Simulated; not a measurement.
# Metal on semiconductor: Si/CaF2/NiSi2

Aim: where the metal's Fermi level sits in the semiconductor's gap in Si/CaF2/NiSi2, and what the stack passes. The semiconductor is Si diamond(111), undoped, with its far face capped by hydrogen, and the metal is NiSi2 fluorite(111), with CaF2 fluorite(111) between them (whole trilayers). After relaxation the nearest pair at the metal is Si–F at 3.74 Å, at a slant, too long for a bond. The common net has a side of 3.868 Å, which strains the semiconductor by +0.0 %, the layer between by -0.7 % and the metal by +0.7 %, against typed lattice constants near PBE's. The first steps treat the bulk crystals alone.

Program: an electronic-structure code. Level of theory: PBE DFT, plane waves, PAW files, in the first sound run; inputs show where later runs differ. Results are calculated unless marked as measured.

## (1) The structure

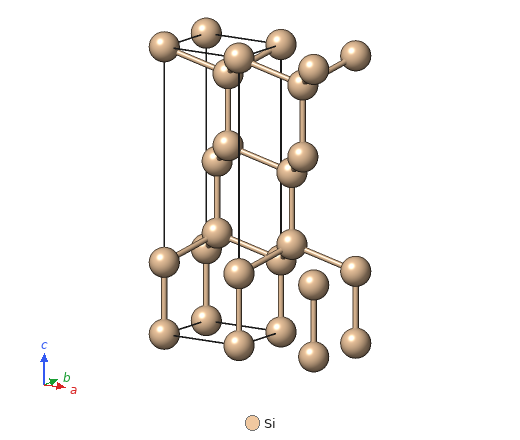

The cell as given, slightly off an axis (silicon light orange). 2×1×1 cells are drawn. Bonds to atoms that aren't drawn are left out. Some periodic images of atoms are drawn too.

## (2) Layer spacing of the electrode, 6 atoms, electrode Si diamond(111)

The electrode is held to the junction's net and relaxed along the normal; its spacing is used for the ideal lead layers.

The input, input.yaml:

```yaml
crystal:
  lattice:
    - [3.868, 0.0, 0.0]
    - [-1.934, 3.3497862618, 0.0]
    - [0.0, 0.0, 9.474102032]
  atoms:
    - { symbol: Si, position: [0.0, 0.0, 0.0] }
    - { symbol: Si, position: [0.0, 0.0, 0.25] }
    - { symbol: Si, position: [0.3333333333, 0.6666666667, 0.3333333333] }
    - { symbol: Si, position: [0.3333333333, 0.6666666667, 0.5833333333] }
    - { symbol: Si, position: [0.6666666667, 0.3333333333, 0.6666666667] }
    - { symbol: Si, position: [0.6666666667, 0.3333333333, 0.9166666667] }
kpoints:
  mp_grid: { grid: [12, 12, 3] }
scf:
  occupations: { method: fermi_dirac, width: 0.1 }
  max_iter: 150
hamiltonian:
  xc: pbe
relax:
  f_tol: 0.01
  max_steps: 40
  cell: { fix: [a, b, angles] }
```

Run with:

```bash
$ dft run input.yaml --threads 8 --pin off --max-ram 24576MiB --backend cpu --events-out ev --progress --plain --runs-dir out
```

Numbers of over 12 decimals in the logs are rounded to 6 here.

What it wrote:

```text
Engine: dft, x86_64-unknown-linux-gnu
Pseudopotentials: kind: paw
Pseudopotential: Si, paw, valence charge 4, recommended cutoff 420 eV (normal), Si.paw
Functional definition: PBE
  parameter kappa = 0.804
  parameter beta = 0.066725
  exchange = pbe_x(kappa = kappa, mu = beta*pi^2/3)
  correlation = pbe_c(beta = beta)
Crystal: 6 atoms, lattice volume = 122.756 Å³
Basis set: ecut = 420 eV, 2431 PW (Γ), exchange–correlation on 54×54×128 points (8 copies of the dense FFT grid, shifted against one another)
Bands: 18, of which v1, the nominal top of the filled ones, is band 12 counted from 1 (11 counted from 0)
Symmetry: 36 space group operations
Space group: R-3m (ITA 166), of the structure as read, at distance tolerance 5.0e-5 Å
k-points: 50 of 432
Non-local potential: Si, projectors of the file, l = 0: 2, l = 1: 2, l = 2: 2
PAW form: soft (Blöchl's): semilocal exchange-correlation on the pseudo side does not see the compensation charge
PAW one-centre angular grid: Si, 110 points (default); XC on 64 Gauss nodes
Initial density: superposition of atomic densities (neutral atoms: chi_scale 0, normalization atom), corrected by the library's trained network
Initial wavefunctions: pseudopotential atomic-orbital guess
Functional: x = pbe(κ = 0.804, μ = 0.219515), c = pbe(β = 0.066725)
SCF iter   1: F=—  HF=-3814.860063 eV  |F-HF|=—  |Δ(HF+E_count)|=         —  Δρ=1.29e-3  dr2=1.36e-3  ethr=1.77e-3  ⟨swp⟩=6.6  Hψ=5602  notcnv=0
preconditioner: auto → Resta (q_TF=auto, 2.079 Å⁻¹)  ε∞=5.4  [insulator: Δε(μ)=0.737 eV  Ē_g=7.830 eV  σ=0.100 eV  W_gap=0.95  n_scr=24 (ndim 8)  ℏωp=16.4 eV  f_vac=0.000  D(μ)=0.04/eV (n_scr^D=0)  ε∞_Penn≈5.4]
SCF iter   2: F=—  HF=-3814.861012 eV  |F-HF|=—  |Δ(HF+E_count)|=   9.49e-4  Δρ=6.96e-4  dr2=4.14e-4  ethr=5.68e-6  ⟨swp⟩=2.3  Hψ=1815  notcnv=0
SCF iter   3: F=—  HF=-3814.861168 eV  |F-HF|=—  |Δ(HF+E_count)|=   1.56e-4  Δρ=8.37e-5  dr2=1.12e-5  ethr=1.73e-6  ⟨swp⟩=2.0  Hψ=1500  notcnv=0
SCF iter   4: F=—  HF=-3814.861179 eV  |F-HF|=—  |Δ(HF+E_count)|=   1.05e-5  Δρ=2.15e-5  dr2=9.42e-7  ethr=4.66e-8  ⟨swp⟩=2.0  Hψ=1500  notcnv=0
iter 5 did not close the SCF: its close was put off for the readings that it lacked (scf_convergence_deferred on its scf_iter line)
SCF iter   5: F=-3814.861179 eV  HF=-3814.861179 eV  |F-HF|=2.62e-8  |Δ(HF+E_count)|=   9.27e-7  Δρ=4.84e-6  dr2=1.59e-8  ethr=3.93e-9  ⟨swp⟩=2.0  Hψ=1496  notcnv=0
SCF iter   6: F=-3814.861179 eV  HF=-3814.861179 eV  |F-HF|=8.87e-11  |Δ(HF+E_count)|=   3.07e-8  Δρ=1.61e-6  dr2=2.12e-9  ethr=6.62e-11  ⟨swp⟩=2.1  Hψ=3018  notcnv=0
SCF 1 converged in 6 iterations: F = -3814.861179 eV  dr2 = 2.12e-9
  greatest PAW one-centre occupation: 0.633 electrons in one spin orbital (limit 2), on the Si atom at site 5 (counted from 0), in its partial waves of l = 0
relax step   1: F+E_penalty+E_count = -3814.86117947 eV  Δ(F+E_penalty+E_count) = +0.000e0 eV  max|allowed force component| = 7.205e-4 eV/Å  Δτ_max = 0.0000 Å  P = +0.003 GPa  Ω = 122.756 Å³  fix = [a, b, alpha, beta, gamma]  reactions: a +0.005, b +0.005 GPa  (6 SCF iters, dr2 threshold 1.00e-7 eV, accepted)
Initial density: handed on by an earlier stage of this run
Initial wavefunctions: pseudopotential atomic-orbital guess (no wavefunctions were taken with the density)
iter 1 solved again at ethr=5.58e-8 eV; its pass at ethr=3.10e-3 eV (dr2=1.34e-5 eV) is discarded
SCF iter   1: F=—  HF=-3814.861177 eV  |F-HF|=—  |Δ(HF+E_count)|=         —  Δρ=1.44e-6  dr2=1.24e-9  ethr=5.58e-8  ⟨swp⟩=3.2  Hψ=8277  notcnv=0
eigensolver tolerance schedule: the retry pair's looser diagonalisation over-reported the residual by 10815.37 of it (diagonalisation noise at 0.24 of the residual, at the tolerance the schedule requests for it); recorded, not acted on — ethr = c·dr2/N_el stays at c = 1.0e-1
preconditioner: auto → Resta (q_TF=auto, 2.079 Å⁻¹)  ε∞=5.4  [insulator: Δε(μ)=0.739 eV  Ē_g=7.831 eV  σ=0.100 eV  W_gap=0.95  n_scr=24 (ndim 8)  ℏωp=16.4 eV  f_vac=0.000  D(μ)=0.04/eV (n_scr^D=0)  ε∞_Penn≈5.4]
SCF iter   2: F=—  HF=-3814.861179 eV  |F-HF|=—  |Δ(HF+E_count)|=   2.05e-6  Δρ=1.12e-6  dr2=1.09e-9  ethr=5.16e-12  ⟨swp⟩=3.2  Hψ=2062  notcnv=0
SCF iter   3: F=—  HF=-3814.861179 eV  |F-HF|=—  |Δ(HF+E_count)|=  1.04e-10  Δρ=4.09e-7  dr2=1.47e-10  ethr=4.54e-12  ⟨swp⟩=2.0  Hψ=1251  notcnv=0
SCF iter   4: F=-3814.861179 eV  HF=-3814.861179 eV  |F-HF|=2.73e-12  |Δ(HF+E_count)|=  4.05e-11  Δρ=1.73e-8  dr2=1.78e-13  ethr=1.00e-12  ⟨swp⟩=4.0  Hψ=2906  notcnv=0
SCF 2 converged in 4 iterations: F = -3814.861179 eV  dr2 = 1.78e-13
relax step   2: F+E_penalty+E_count = -3814.86117947 eV  Δ(F+E_penalty+E_count) = -2.901e-10 eV  max|allowed force component| = 7.204e-4 eV/Å  Δτ_max = 0.0000 Å  P = +0.003 GPa  Ω = 122.756 Å³  fix = [a, b, alpha, beta, gamma]  reactions: a +0.005, b +0.005 GPa  stress off target by 1.20e-3 GPa on what of the cell is left free  SCF on the basis re-selected at this cell (its energy is not comparable with the rows above)  (4 SCF iters)
basis re-selected at this cell: Δ(F+E_penalty+E_count) = -2.901e-10 eV, ΔP = +0.000 GPa vs the last step (what re-selecting the basis moved, of the pressure what is left beyond the Pulay correction that the steps carried, after the strain that the cell walked since its last selection, with what the two solves' SCF thresholds leave and, on support functions, any second-order correction that the steps lacked; it is no  [...]
SCF converged after 4 iterations
Free energy (F): -3814.861179 eV
Harris-Foulkes:  -3814.861179 eV  (|F-HF|=2.73e-12)
Internal energy: -3814.858964 eV  (E = F + TS)
E sigma→0 (E₀):  -3814.860071 eV
Entropy (-TS):   -0.002216 eV (-0.369 meV/atom)
Fermi energy:    6.322458 eV
--- Per-component energies (eV) ---
  E_band       = 24.043848
  E_kinetic    = 240.400167
  E_local      = -168.417913  (includes V_loc(G=0)·N_el)
  E_nonlocal   = 155.251767
  E_hartree    = 45.515315
  E_xc         = -330.364243
  E_vxc        = -279.456073  (∫ρ·V_xc dr)
  E_paw        = -3076.584018  (= ΣΔE_a)
  E_vpaw       = -14.764767  (= ΣTr[D̂ρ^β])
  E_aug_tail   = 0.000038  (compensation charges beyond the density's cutoff)
  E_ewald      = -680.660077
  E_smearing   = -0.002216  (= −TS)
  E_closure    = 0.000000  (closes the sum)
  Σ components = -3814.861179   (vs F -3814.861179, Δ=0.00e0)
--- Forces (eV/Å), atoms counted from 1 ---
  atom   1  Si    -0.00000000     0.00000000    -0.00072036
  atom   2  Si     0.00000000    -0.00000000     0.00072036
  atom   3  Si    -0.00000000     0.00000000    -0.00072036
  atom   4  Si     0.00000000    -0.00000000     0.00072036
  atom   5  Si     0.00000000     0.00000000    -0.00072036
  atom   6  Si    -0.00000000    -0.00000000     0.00072036
  max |Σ_I F_I| component: 3.70e-17 eV/Å
--- Stress (GPa, compression-positive) ---
        0.004993      -0.000000       0.000000
        0.000000       0.004993       0.000000
        0.000000      -0.000000      -0.001198
  P = ⅓ Tr σ = 0.0029 GPa (0.029 kbar)
--- Relaxed structure (1 steps of the walk, 1 accepted, 1 SCFs on fresh bases) ---
  F+E_penalty+E_count = -3814.86117947 eV   max|allowed force component| = 7.204e-4 eV/Å   (the final SCF, on the basis selected at the relaxed cell)
  cell:  # Å, volume = 122.7557 Å³
    - [3.868000, 0.0, 0.0]
    - [-1.934000, 3.349786, 0.0]
    - [0.0, 0.0, 9.474102032]
  atoms:
    - { symbol: Si, position: [0.0, 0.0, 0.0] }
    - { symbol: Si, position: [0.0, 0.0, 0.250000] }
    - { symbol: Si, position: [0.333333, 0.666667, 0.333333] }
    - { symbol: Si, position: [0.333333, 0.666667, 0.583333] }
    - { symbol: Si, position: [0.666667, 0.333333, 0.666667] }
    - { symbol: Si, position: [0.666667, 0.333333, 0.916667] }
```

It took 2.1 s on 8 threads of Intel Xeon Platinum 8375C at 2.90GHz (Ice Lake), shared host; peak memory 0.59 GiB; 12 s of CPU time.

Little changed from the start: no atom moved by 0.005 Å and no cell edge by 0.1 %.

Numbers from this step:

| Item | Value |
| --- | --- |
| free energy | -3814.8612 eV |
| Fermi energy | 6.322 eV |
| pressure | 0.002930 GPa |

## (3) The strained electrode, 9 atoms, electrode NiSi2 fluorite(111)

System of this step: Si2Ni (NiSi2). Symmetry: R-3m, No. 166, trigonal system. Conventional cell: a = 3.868 Å, b = 3.868 Å, c = 9.356 Å, α = 90.00°, β = 90.00°, γ = 120.00°. Nearest to Si lie 4 Ni at 2.34 to 2.37 Å. Ni has 8 Si at 2.34 to 2.37 Å nearest. Farther neighbours are not listed.

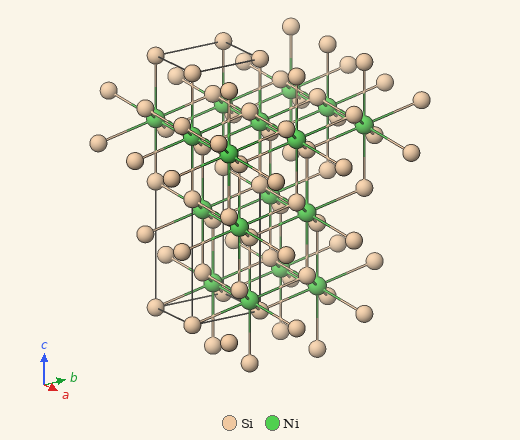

The cell of this step (silicon light orange, nickel green). Bonds to atoms that aren't drawn are left out. 2×2×1 cells are drawn. Some periodic images of atoms are drawn too.

The electrode is held to the junction's net and relaxed along the normal; its spacing is used for the ideal lead layers.

input.yaml, the sections that differ from step 2:

```yaml
crystal:
  lattice:
    - [3.868, 0.0, 0.0]
    - [-1.934, 3.3497862618, 0.0]
    - [0.0, 0.0, 9.3563225771]
  atoms:
    - { symbol: Si, position: [0.0, 0.0, 0.0] }
    - { symbol: Ni, position: [0.3333333333, 0.6666666667, 0.0833333333] }
    - { symbol: Si, position: [0.6666666667, 0.3333333333, 0.1666666667] }
    - { symbol: Si, position: [0.3333333333, 0.6666666667, 0.3333333333] }
    - { symbol: Ni, position: [0.6666666667, 0.3333333333, 0.4166666667] }
    - { symbol: Si, position: [0.0, 0.0, 0.5] }
    - { symbol: Si, position: [0.6666666667, 0.3333333333, 0.6666666667] }
    - { symbol: Ni, position: [0.0, 0.0, 0.75] }
    - { symbol: Si, position: [0.3333333333, 0.6666666667, 0.8333333333] }
# kpoints, scf, hamiltonian, relax: as in step 2
```

What it wrote:

```text
[...]
Crystal: 9 atoms, lattice volume = 121.230 Å³
Basis set: ecut = 420 eV, 2359 PW (Γ), exchange–correlation on 54×54×128 points (8 copies of the dense FFT grid, shifted against one another)
Bands: 48, of which v1, the nominal top of the filled ones, is band 39 counted from 1 (38 counted from 0)
Symmetry: 36 space group operations
[...]
k-points: 50 of 432
[...]
SCF iter   1: F=—  HF=-21337.238360 eV  |F-HF|=—  |Δ(HF+E_count)|=         —  Δρ=1.01e-2  dr2=8.93e-2  ethr=1.77e-3  ⟨swp⟩=7.8  Hψ=10264  notcnv=0  defer=3
[...]
SCF iter   8: F=-21337.228386 eV  HF=-21337.228386 eV  |F-HF|=3.47e-9  |Δ(HF+E_count)|=   1.45e-7  Δρ=2.65e-6  dr2=1.29e-8  ethr=1.28e-10  ⟨swp⟩=4.1  Hψ=8469  notcnv=0
SCF 1 converged in 8 iterations: F = -21337.228386 eV  dr2 = 1.29e-8
[...]
relax step   1: F+E_penalty+E_count = -21337.22838603 eV  Δ(F+E_penalty+E_count) = +0.000e0 eV  max|allowed force component| = 6.706e-2 eV/Å  Δτ_max = 0.0000 Å  P = -0.190 GPa  Ω = 121.230 Å³  fix = [a, b, alpha, beta, gamma]  reactions: a -1.567, b -1.567 GPa  (8 SCF iters, dr2 threshold 1.00e-7 eV, accepted)
Crystal: 9 atoms, lattice volume = 121.790 Å³
Basis set: ecut = 420 eV, 2407 PW (Γ), exchange–correlation on 54×54×128 points (8 copies of the dense FFT grid, shifted against one another)
[...]
SCF iter   6: F=-21337.234503 eV  HF=-21337.234503 eV  |F-HF|=1.60e-8  |Δ(HF+E_count)|=   2.05e-7  Δρ=5.40e-6  dr2=3.41e-8  ethr=4.28e-10  ⟨swp⟩=2.9  Hψ=8390  notcnv=0
SCF 2 converged in 6 iterations: F = -21337.234503 eV  dr2 = 3.41e-8
relax step   2: F+E_penalty+E_count = -21337.23450292 eV  Δ(F+E_penalty+E_count) = -6.117e-3 eV  max|allowed force component| = 4.024e-2 eV/Å  Δτ_max = 0.0013 Å  P = -0.858 GPa  Ω = 121.790 Å³  energy of the carried Pulay correction = -1.481e-4 eV  fix = [a, b, alpha, beta, gamma]  reactions: a -1.921, b -1.921 GPa  (6 SCF iters, dr2 threshold 9.00e-7 eV, accepted)
Crystal: 9 atoms, lattice volume = 122.304 Å³
Basis set: ecut = 420 eV, 2419 PW (Γ), exchange–correlation on 54×54×128 points (8 copies of the dense FFT grid, shifted against one another)
[...]
SCF iter   6: F=-21337.236440 eV  HF=-21337.236440 eV  |F-HF|=1.42e-8  |Δ(HF+E_count)|=   1.91e-7  Δρ=4.84e-6  dr2=2.75e-8  ethr=3.80e-10  ⟨swp⟩=2.7  Hψ=8421  notcnv=0
SCF 3 converged in 6 iterations: F = -21337.236440 eV  dr2 = 2.75e-8
relax step   3: F+E_penalty+E_count = -21337.23644019 eV  Δ(F+E_penalty+E_count) = -1.937e-3 eV  max|allowed force component| = 8.194e-3 eV/Å  Δτ_max = 0.0003 Å  P = -1.452 GPa  Ω = 122.304 Å³  energy of the carried Pulay correction = -2.834e-4 eV  fix = [a, b, alpha, beta, gamma]  reactions: a -2.205, b -2.205 GPa  (6 SCF iters, dr2 threshold 9.00e-7 eV, accepted)
[...]
relax step   4: F+E_penalty+E_count = -21337.23645562 eV  Δ(F+E_penalty+E_count) = -1.543e-5 eV  max|allowed force component| = 2.820e-3 eV/Å  Δτ_max = 0.0005 Å  P = -1.463 GPa  Ω = 122.312 Å³  energy of the carried Pulay correction = -2.855e-4 eV  fix = [a, b, alpha, beta, gamma]  reactions: a -2.195, b -2.195 GPa  (6 SCF iters, dr2 threshold 6.78e-9 eV, accepted)
[...]
SCF iter   6: F=-21337.236763 eV  HF=-21337.236763 eV  |F-HF|=1.46e-11  |Δ(HF+E_count)|=  1.46e-11  Δρ=1.06e-7  dr2=1.10e-11  ethr=1.00e-12  ⟨swp⟩=3.1  Hψ=8874  notcnv=0
SCF 5 converged in 6 iterations: F = -21337.236763 eV  dr2 = 1.10e-11
relax step   5: F+E_penalty+E_count = -21337.23676253 eV  Δ(F+E_penalty+E_count) = -3.069e-4 eV  max|allowed force component| = 2.761e-3 eV/Å  Δτ_max = 0.0000 Å  P = -1.461 GPa  Ω = 122.312 Å³  fix = [a, b, alpha, beta, gamma]  reactions: a -2.195, b -2.195 GPa  stress off target by 6.86e-3 GPa on what of the cell is left free  SCF on the basis re-selected at this cell (its energy is not comparable with the rows above)  (6 SCF iters)
[...]
SCF converged after 6 iterations
Free energy (F): -21337.236763 eV
[...]
Internal energy: -21337.144225 eV  (E = F + TS)
E sigma→0 (E₀):  -21337.190494 eV
Entropy (-TS):   -0.092538 eV (-10.282 meV/atom)
Fermi energy:    12.679644 eV
[...]
--- Forces (eV/Å), atoms counted from 1 ---
  atom   1  Si    -0.00000000    -0.00000000     0.00276069
  atom   2  Ni    -0.00000000     0.00000000     0.00000000
  atom   3  Si    -0.00000000     0.00000000    -0.00276069
  atom   4  Si    -0.00000000    -0.00000000     0.00276069
  atom   5  Ni     0.00000000     0.00000000     0.00000000
  atom   6  Si     0.00000000     0.00000000    -0.00276069
  atom   7  Si     0.00000000    -0.00000000     0.00276069
  atom   8  Ni     0.00000000    -0.00000000     0.00000000
  atom   9  Si    -0.00000000     0.00000000    -0.00276069
  max |Σ_I F_I| component: 4.93e-17 eV/Å
--- Stress (GPa, compression-positive) ---
       -2.195251      -0.000000       0.000000
       -0.000000      -2.195251      -0.000000
       -0.000000      -0.000000       0.006857
  P = ⅓ Tr σ = -1.4612 GPa (-14.612 kbar)
--- Relaxed structure (4 steps of the walk, 4 accepted, 1 SCFs on fresh bases) ---
[...]
cell:  # Å, volume = 122.3124 Å³
    - [3.868000, 0, 0]
    - [-1.934000, 3.349786, 0]
    - [0, 0, 9.439892]
  atoms:
    - { symbol: Si, position: [0, 0, -0.000118574] }
    - { symbol: Ni, position: [0.333333, 0.666667, 0.083333] }
    - { symbol: Si, position: [0.666667, 0.333333, 0.166785] }
    - { symbol: Si, position: [0.333333, 0.666667, 0.333215] }
    - { symbol: Ni, position: [0.666667, 0.333333, 0.416667] }
    - { symbol: Si, position: [0, 0, 0.500119] }
    - { symbol: Si, position: [0.666667, 0.333333, 0.666548] }
    - { symbol: Ni, position: [0, 0, 0.750000] }
    - { symbol: Si, position: [0.333333, 0.666667, 0.833452] }
```

It took 13 s on 8 threads; peak memory 0.82 GiB.

This run has no spin polarisation, although Ni can carry a moment.

Step by step:

```tsv
step	energy less that of the first step (eV)	largest force component (eV/Å)	pressure (GPa)	volume (Å³)
1	0.0000	0.0671	-0.19	121.23
2	-0.0061	0.0402	-0.86	121.79
3	-0.0081	0.0082	-1.45	122.30
4	-0.0081	0.0028	-1.46	122.31
5*	-0.0084	0.0028	-1.46	122.31
```

Relaxation steps marked * repeat the geometry before them on a plane-wave basis chosen anew for their cell, so energy and pressure can jump there.

The run keeps the 36 symmetry operations that it works with, so distortions that break them were not tested.

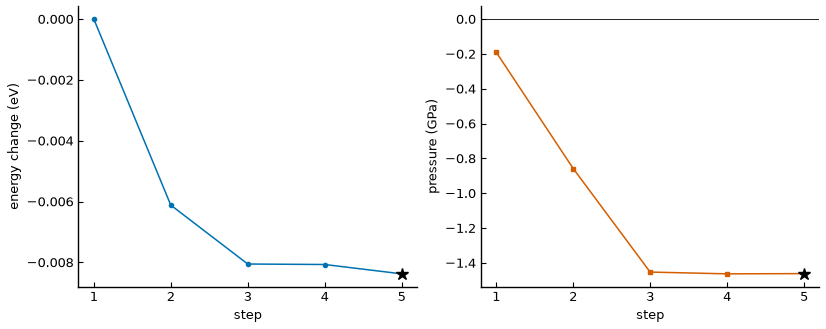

Energy and pressure along the relaxation. Stars mark steps on a basis chosen anew.

```tsv
conventional cell, symmetrised	before	after	change
a (Å)	3.868	3.868	-0.0 %
b (Å)	3.868	3.868	-0.0 %
c (Å)	9.356	9.440	+0.9 %
volume (Å³/atom)	13.47	13.59	+0.9 %
```

Numbers from this step:

- free energy: -21337.2368 eV
- Fermi energy: 12.68 eV
- pressure: -1.461 GPa

The relaxation ends with a largest force component of 0.0028 eV/Å.

[end of part 1 of 5]

[Logs are printed without paths, hosts, clocks, repeated set-up lines and the standing remarks that a program may print on its own settings, such as how far it seeks lower states.]

[Hosts, paths, dates, database ids (printed as entryN), source tags and the programs' standing remarks are cut or masked in the printed files.]
